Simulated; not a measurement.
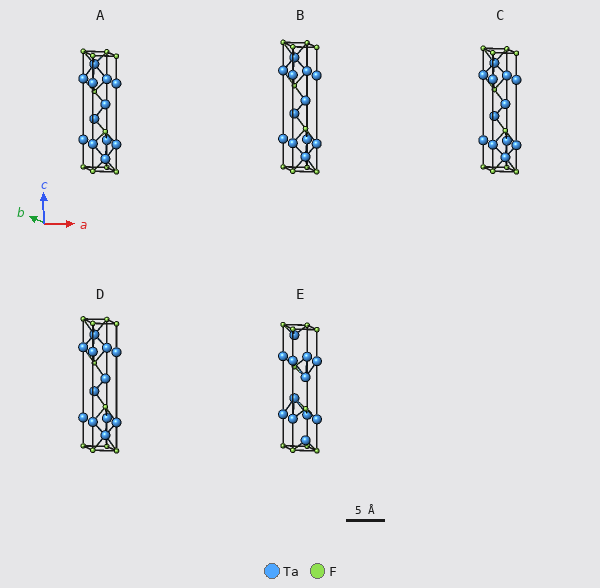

5 geometries from one relaxation of solid Ta$_{2}$F (a generated structure, set up in R-3m) (coarse preliminary run), in shuffled order. The picture is a ball-and-stick view of the conventional cell (3 times the calculation's cell), seen slightly off an axis. Lengths and directions refer to the drawn axes.

These are results of DFT PBE, scalar-relativistic, plane waves, PAW, not measurements. Settings: plane-wave cutoff 420 eV; k-point mesh 6 × 6 × 6; occupations gaussian; smearing width 0.1 eV; no spin polarisation; cell and atoms relaxed; force threshold 0.04 eV/Å; at most 70 steps.

### Order the frames from highest to lowest energy.

E, A, C, B, D. They are steps 0, 2, 3, 4, 8, at +991 meV per atom, +182 meV per atom, +65.8 meV per atom, +13.5 meV per atom relative to the last. After 7 accepted moves (8 points after the start) the energy has fallen by 991 meV per atom. Largest force component: 3.9 eV/Å at the start, 0.0036 eV/Å at the end. Pressure: 3.01 GPa at the start and 0.13 GPa at the end. The SCF was repeated once at an unchanged geometry on a basis and grid sized afresh for the cell, which shifted the energy by 1.0 meV per atom at most. The largest moves relative to the cell, 0.63 Å, are those of Ta atoms. F stays in place. Cell: a = b 3.206 → 3.149 Å (−1.8 %), c 16.344 → 17.120 Å (+4.7 %). Volume +1.1 %. Among the contacts that change: Ta–Ta 3.022 → 4.185 Å, Ta–Ta 3.576 → 2.657 Å, F–Ta 2.203 → 2.619 Å, Ta–Ta 3.206 → 3.149 Å. New near contacts form: Ta–Ta (3.58 → 2.66 Å). Near contacts open: Ta–Ta (3.02 → 4.19 Å). Among the angles between lasting bonds that change: Ta–F–Ta 86.6° → 106.1°, Ta–F–Ta 93.4° → 73.9°, F–Ta–F 93.4° → 73.9°. The space group stays R-3m (No. 166). Cost: 14 s on 1 thread of Intel(R) Xeon(R) Platinum 8488C (Sapphire Rapids) (shared host), peak memory 0.41 GiB.
